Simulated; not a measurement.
**Run report: GaSb, geometry relaxation (part 1 of 2)**

The run: geometry relaxation of GaSb (slab, 4 atoms in the cell). Method and program: DFT PBE+D3(BJ), scalar-relativistic, plane waves, PAW, PAW set soft_1, no spin polarisation.

The input holds or restrains some coordinates. Forces given for the steps count only the free coordinates. Figures and captions count atoms from 1; the log counts them from 0 in places.

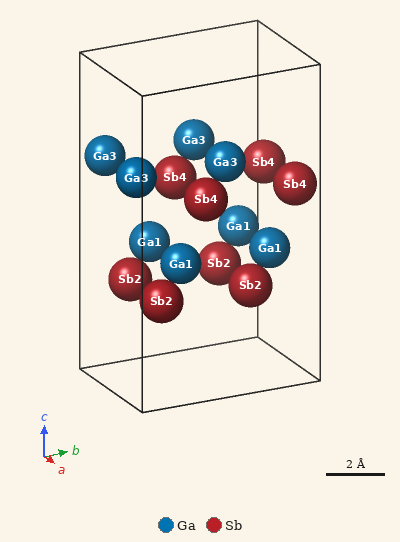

*The input geometry (spheres-only view of the 2 × 2 repeat of the cell, with the vacuum cut short, seen slightly off an axis; atoms are numbered from 1 in the order of the input). An atom can appear more than once, as a periodic image.*

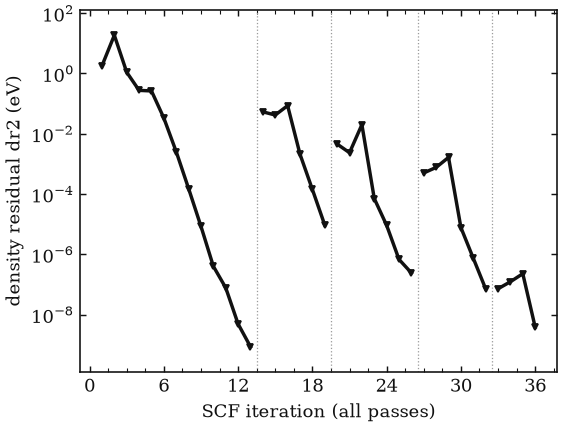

*Convergence of the self-consistent field: density residual dr2 against the SCF iteration. The dotted lines part the SCF passes of the relaxation: geometry steps, rejected trials and re-solves on a re-selected basis.*

The 5 passes take 4 to 13 iterations each, 36 in all.

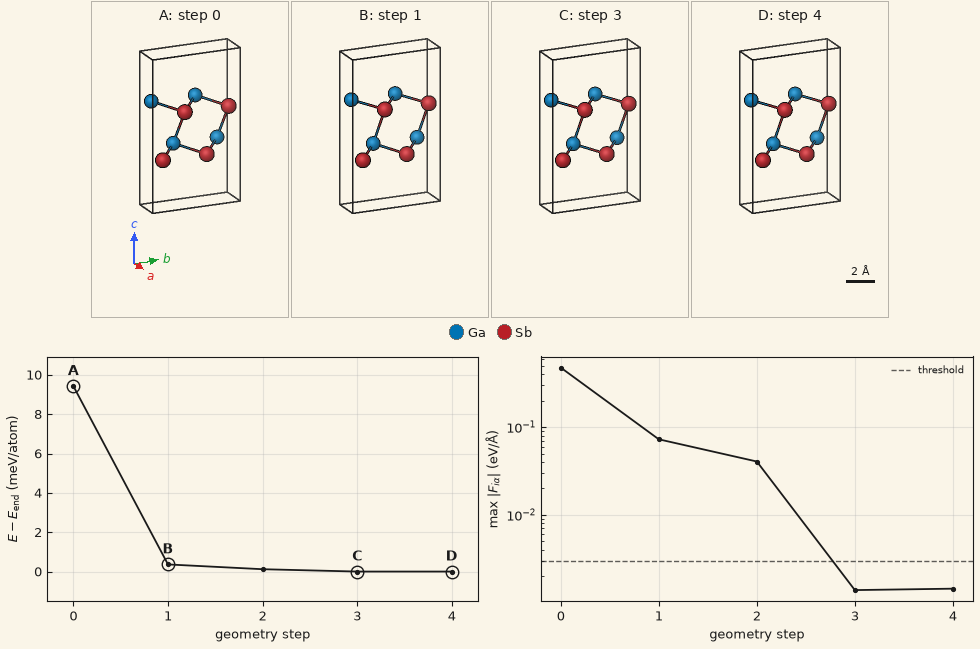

*Frames of the restrained relaxation (ball-and-stick view of the 1 × 2 repeat of the cell, with the vacuum cut short, seen slightly off an axis) above the curves, on which the letters mark them (the first geometry is step 0 here and step 1 in the log).*

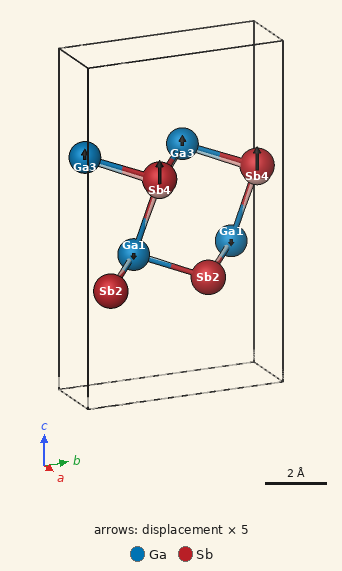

*Start (faint) and end (solid) with the displacements as black arrows, magnified 5 times (ball-and-stick view of the 1 × 2 repeat of the cell, with the vacuum cut short, seen slightly off an axis).*

The largest move is that of Sb4, 0.16 Å. Largest moves by element: Sb 0.16 Å, Ga 0.08 Å. The cell stays as it was. Distances before and after: Ga1–Sb4 2.744 → 2.932 Å, Ga3–Sb4 2.664 → 2.637 Å, Ga1–Sb2 2.664 → 2.648 Å. Among the angles that change: Ga1–Sb4–Ga3 136.8° → 133.1°, Sb2–Ga1–Sb4 136.7° → 133.9°. The energy falls by 9.4 meV per atom in 4 geometry steps. The largest force component goes from 0.48 to 0.0014 eV/Å. (Atoms are counted from 1 in the order of the input.)

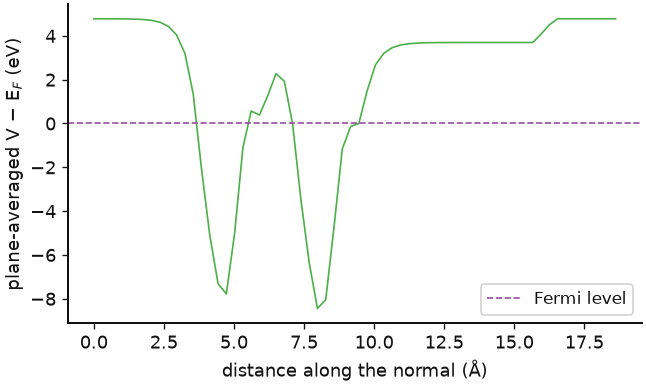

*Plane average of the electrostatic potential energy of an electron across the cell, from the Fermi level.*

The vacuum level lies 3.69 eV above the Fermi level on the upper side and 4.78 eV on the lower.

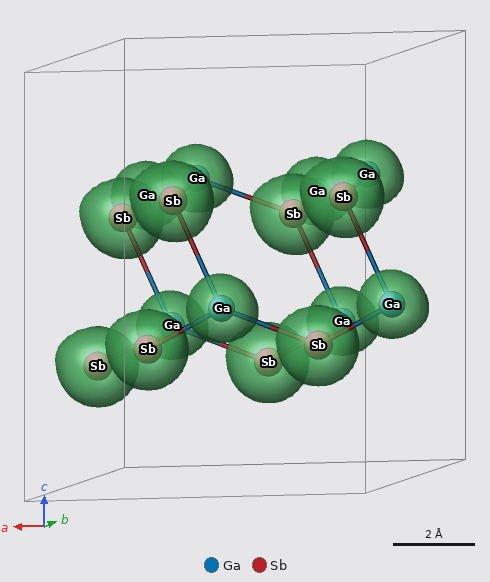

*Isosurface of the valence charge density (pseudo) at 0.5 e/Å³ (green), seen at an oblique angle. Sticks mark near contacts.*

At this value the density breaks into separate islands; it holds about 75 % of the electrons treated as valence (semicore included). It is pinched off along the Ga–Sb (2.64 Å) and Ga–Sb (2.93 Å) contacts. On the grid the lowest density along these lines, outside the cores, is 0.41 e/Å³ (Ga–Sb, 2.64 Å) and 0.23 e/Å³ (Ga–Sb, 2.93 Å). The fields are those of the smooth PAW valence density.

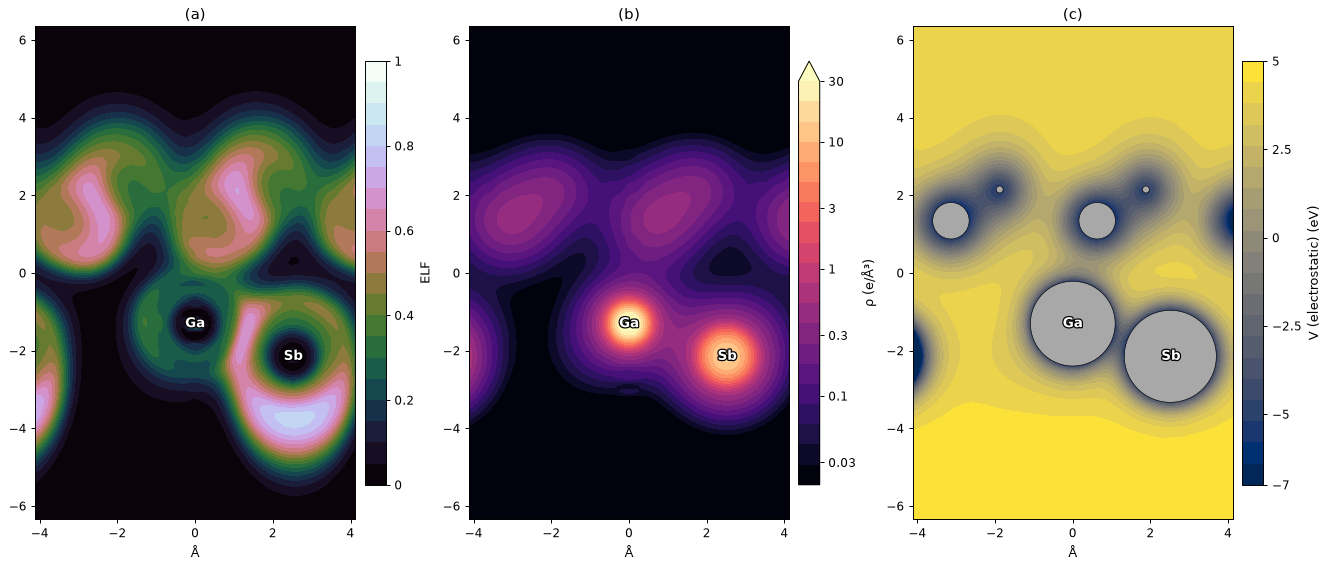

*(a) electron localisation function; (b) valence charge density (pseudo); (c) electrostatic potential energy of an electron on the (110) plane of the calculation cell, a cut from vacuum to vacuum. Grey discs, where drawn, cover atomic cores.*

The section cuts through Ga and Sb sites. Ga–Sb (2.65 Å): ρ is about 0.41 e/Å³ halfway; the ELF peaks at about 0.70 between the atoms. The density dies away to nearly zero in the vacuum.

These pictures come from the run below.

## Input
```yaml
crystal:
  lattice:
    - [4.3491655765, 0.0, 0.0]
    - [-2.1745827882, 3.7664878745, 0.0]
    - [0.0, 0.0, 18.910290391]
  atoms:
    - { symbol: Ga, position: [0.3333333333, 0.6666666667, 0.2849691071] }
    - { symbol: Sb, position: [0.6666666667, 0.3333333333, 0.2379656741] }
    - { symbol: Ga, position: [0.3333333333, 1.1666666667, 0.4611278549] }
    - { symbol: Sb, position: [0.6666666667, 0.8333333333, 0.4140028005] }
basis:
  ecutwfc: 420
kpoints:
  mp_grid: { grid: [6, 6, 1] }
hamiltonian:
  xc: pbe
  pseudopotentials: { kind: paw, paw: { folder: soft_1 } }
  dispersion: d3bj
scf:
  occupations: { method: gaussian, width: 0.05 }
output:
  forces: true
  eigenvalues: true
  write_density: true
  write_potential: true
  elf: true
  volumetric_format: npy
relax:
  adjacent_minimum: "off"
  f_tol: 0.003
  max_steps: 20
  constraints: [{ site: 1 }, { sites: [0, 2, 3], fix: xy }]
efield:
  axis: 3
  dipole_correction: true
  ramp_width: 0.04
```

Command:
```bash
dft run input.yaml --threads 1 --pin off --max-ram 3072MiB --backend cpu --events-out ev --progress --plain --runs-dir out
```

## The program's output
```
Engine: dft, aarch64-unknown-linux-gnu
Pseudopotentials: kind: paw
Pseudopotential: Ga, paw, valence charge 13, recommended cutoff 420 eV (normal), [file]
Pseudopotential: Sb, paw, valence charge 15, recommended cutoff 420 eV (normal), [file]
Functional definition: PBE
  parameter kappa = 0.804
  parameter beta = 0.06672455060314922
  exchange = pbe_x(kappa = kappa, mu = beta*pi^2/3)
  correlation = pbe_c(beta = beta)
Crystal: 4 atoms, lattice volume = 309.771 Å³
Basis set: ecut = 420 eV, 6069 PW (Γ), exchange–correlation on 60×60×256 points (8 copies of the dense FFT grid, shifted against one another)
Bands: 34, of which v1, the nominal top of the filled ones, is band 28 counted from 1 (27 counted from 0)
Symmetry: 2 space group operations
Space group: Cm (ITA 8), of the structure as read, at distance tolerance 6.8e-5 Å
k-points: 13 of 36 (time reversal used)
Non-local potential: Ga, projectors of the file, l = 0: 2, l = 1: 2, l = 2: 3, l = 3: 1
Non-local potential: Sb, projectors of the file, l = 0: 2, l = 1: 2, l = 2: 2, l = 3: 1
PAW form: soft (Blöchl's): semilocal exchange-correlation on the pseudo side does not see the compensation charge
PAW one-centre angular grid: Ga, 590 points (default); XC on 64 Gauss nodes
PAW one-centre angular grid: Sb, 590 points (default); XC on 64 Gauss nodes
Initial density: superposition of atomic densities (neutral atoms: chi_scale 0, normalization atom)
Initial wavefunctions: pseudopotential atomic-orbital guess
Functional: x = pbe(κ = 0.804, μ = 0.2195149727645171), c = pbe(β = 0.06672455060314922)
SCF iter   1: F=—  HF=-20535.541753 eV  |F-HF|=—  |Δ(HF+E_count)|=         —  Δρ=1.60e-2  dr2=1.79e0  ethr=3.10e-3  p=-0.000 e·Å  D=-3.68e-6 V/Å  ΔV_dip=0.00 eV  dr2_dipole=4.63e-1  V_vac-E_F(+/−)=5.26/5.26 eV  ⟨swp⟩=7.3  Hψ=1983  notcnv=0
efield: sawtooth ramp at fractional position 0.8295 (placed from the atoms, in the widest stretch of the axis that holds none; the zero of the levels goes with the place), width 0.0400; the density the first Hamiltonian is built on has a dipole p = -0.000 e·Å; the dipole correction subtracts the counter field D = -3.68e-6 V/Å, which shifts the + side's vacuum level by +0.00 eV against the − side's; the planar-averaged density in the ramp window peaks in size at 3.1e-6 e/Å³
preconditioner: auto → Resta (q_TF=auto, 2.052 Å⁻¹)  ε∞=1.9  [insulator: Δε(μ)=0.554 eV  Ē_g=13.079 eV  σ=0.050 eV  W_gap=1.00  n_scr=54 (ndim 8)  ℏωp=12.7 eV  f_vac=0.581  D(μ)=0.00/eV (n_scr^D=0)  ε∞_Penn≈1.9  vacuum switching on, ρ_ref=1.2e-2 e/Å³]
SCF iter   2: F=—  HF=-20536.570296 eV  |F-HF|=—  |Δ(HF+E_count)|=    1.03e0  Δρ=1.82e-2  dr2=1.86e1  ethr=3.10e-3  p=0.348 e·Å  D=2.03e-1 V/Å  ΔV_dip=-3.84 eV  dr2_dipole=8.98e0  V_vac-E_F(+/−)=2.49/6.33 eV  ⟨swp⟩=3.4  Hψ=723  notcnv=0  defer=20  recentre
preconditioner: auto → LDOS  [insulator: Δε(μ)=0.125 eV  Ē_g=13.180 eV  σ=0.050 eV  W_gap=0.55  n_scr=54 (ndim 8)  ℏωp=12.7 eV  f_vac=0.586  D(μ)=1.58/eV (n_scr^D=4)  ε∞_Penn≈1.9  β→1.0]
SCF iter   3: F=—  HF=-20535.438877 eV  |F-HF|=—  |Δ(HF+E_count)|=    1.13e0  Δρ=1.27e-2  dr2=1.10e0  ethr=3.10e-3  p=0.020 e·Å  D=1.18e-2 V/Å  ΔV_dip=-0.22 eV  dr2_dipole=2.82e-1  V_vac-E_F(+/−)=4.95/5.17 eV  ⟨swp⟩=3.1  Hψ=673  notcnv=0  defer=15
SCF iter   4: F=—  HF=-20535.342333 eV  |F-HF|=—  |Δ(HF+E_count)|=   9.65e-2  Δρ=8.52e-3  dr2=2.75e-1  ethr=1.96e-3  p=0.076 e·Å  D=4.43e-2 V/Å  ΔV_dip=-0.84 eV  dr2_dipole=1.75e-2  V_vac-E_F(+/−)=4.33/5.17 eV  ⟨swp⟩=1.8  Hψ=558  notcnv=0  defer=18
SCF iter   5: F=—  HF=-20535.327394 eV  |F-HF|=—  |Δ(HF+E_count)|=   1.49e-2  Δρ=2.52e-3  dr2=2.63e-1  ethr=4.91e-4  p=0.127 e·Å  D=7.44e-2 V/Å  ΔV_dip=-1.41 eV  dr2_dipole=1.23e-1  V_vac-E_F(+/−)=3.42/4.82 eV  ⟨swp⟩=3.7  Hψ=691  notcnv=0  defer=20
SCF iter   6: F=—  HF=-20535.310258 eV  |F-HF|=—  |Δ(HF+E_count)|=   1.71e-2  Δρ=8.94e-4  dr2=3.32e-2  ethr=4.69e-4  p=0.106 e·Å  D=6.17e-2 V/Å  ΔV_dip=-1.17 eV  dr2_dipole=1.54e-2  V_vac-E_F(+/−)=3.58/4.75 eV  ⟨swp⟩=1.9  Hψ=535  notcnv=0  defer=17
SCF iter   7: F=—  HF=-20535.307744 eV  |F-HF|=—  |Δ(HF+E_count)|=   2.51e-3  Δρ=3.48e-4  dr2=2.54e-3  ethr=5.93e-5  p=0.096 e·Å  D=5.60e-2 V/Å  ΔV_dip=-1.06 eV  dr2_dipole=1.05e-3  V_vac-E_F(+/−)=3.65/4.71 eV  ⟨swp⟩=1.9  Hψ=466  notcnv=0  defer=15
SCF iter   8: F=—  HF=-20535.307557 eV  |F-HF|=—  |Δ(HF+E_count)|=   1.87e-4  Δρ=8.79e-5  dr2=1.52e-4  ethr=4.54e-6  p=0.093 e·Å  D=5.45e-2 V/Å  ΔV_dip=-1.03 eV  dr2_dipole=6.49e-5  V_vac-E_F(+/−)=3.68/4.71 eV  ⟨swp⟩=1.4  Hψ=432  notcnv=0  defer=15
SCF iter   9: F=—  HF=-20535.307631 eV  |F-HF|=—  |Δ(HF+E_count)|=   7.34e-5  Δρ=3.63e-5  dr2=8.46e-6  ethr=2.72e-7  p=0.092 e·Å  D=5.40e-2 V/Å  ΔV_dip=-1.02 eV  dr2_dipole=2.08e-6  V_vac-E_F(+/−)=3.69/4.71 eV  ⟨swp⟩=2.0  Hψ=627  notcnv=0  defer=15
SCF iter  10: F=—  HF=-20535.307630 eV  |F-HF|=—  |Δ(HF+E_count)|=   6.69e-7  Δρ=1.21e-5  dr2=4.00e-7  ethr=1.51e-8  p=0.092 e·Å  D=5.39e-2 V/Å  ΔV_dip=-1.02 eV  dr2_dipole=2.20e-8  V_vac-E_F(+/−)=3.69/4.71 eV  ⟨swp⟩=2.0  Hψ=654  notcnv=0  defer=15
iter 11 did not close the SCF: its close was put off until two iterations running show no level that it waits for move by more than its bar (scf_convergence_deferred on its scf_iter line)
SCF iter  11: F=-20535.307630 eV  HF=-20535.307630 eV  |F-HF|=5.24e-9  |Δ(HF+E_count)|=   2.68e-7  Δρ=3.77e-6  dr2=7.74e-8  ethr=4.02e-10  p=0.092 e·Å  D=5.39e-2 V/Å  ΔV_dip=-1.02 eV  dr2_dipole=1.28e-8  V_vac-E_F(+/−)=3.69/4.71 eV  ⟨swp⟩=19.6  Hψ=3793  notcnv=0
iter 12 did not close the SCF: its close was put off until two iterations running show no level that it waits for move by more than its bar (scf_convergence_deferred on its scf_iter line)
SCF iter  12: F=-20535.307630 eV  HF=-20535.307630 eV  |F-HF|=1.28e-8  |Δ(HF+E_count)|=   4.40e-8  Δρ=1.10e-6  dr2=4.88e-9  ethr=1.38e-10  p=0.092 e·Å  D=5.39e-2 V/Å  ΔV_dip=-1.02 eV  dr2_dipole=1.17e-9  V_vac-E_F(+/−)=3.69/4.71 eV  ⟨swp⟩=8.5  Hψ=3251  notcnv=0
SCF iter  13: F=-20535.307630 eV  HF=-20535.307630 eV  |F-HF|=1.23e-9  |Δ(HF+E_count)|=   1.47e-8  Δρ=4.85e-7  dr2=8.57e-10  ethr=8.72e-12  p=0.092 e·Å  D=5.39e-2 V/Å  ΔV_dip=-1.02 eV  dr2_dipole=7.69e-11  V_vac-E_F(+/−)=3.69/4.71 eV  ⟨swp⟩=7.2  Hψ=2880  notcnv=0
SCF 1 converged in 13 iterations: F = -20535.307630 eV  dr2 = 8.57e-10
  greatest PAW one-centre occupation: 0.995 electrons in one spin orbital (limit 2), on the Sb atom at site 3 (counted from 0), in its partial waves of l = 2
relax step   1: F+E_penalty+E_count = -20535.30763045 eV  Δ(F+E_penalty+E_count) = +0.000e0 eV  max|allowed force component| = 4.758e-1 eV/Å  Δτ_max = 0.0000 Å  (13 SCF iters, dr2 threshold 2.25e-7 eV, accepted)
Initial density: handed on by an earlier stage of this run
Initial wavefunctions: those handed on with the density
iter 1 solved again at ethr=9.36e-5 eV; its pass at ethr=3.10e-3 eV (dr2=5.24e-2 eV) is discarded
```

Time and hardware: the PBE+D3(BJ) relaxation behind this (4 atoms in its input) took 75 s of wall time on one thread of Arm Neoverse V2, with a peak memory of 0.48 GiB. The host was shared with other jobs. The program was a development build.
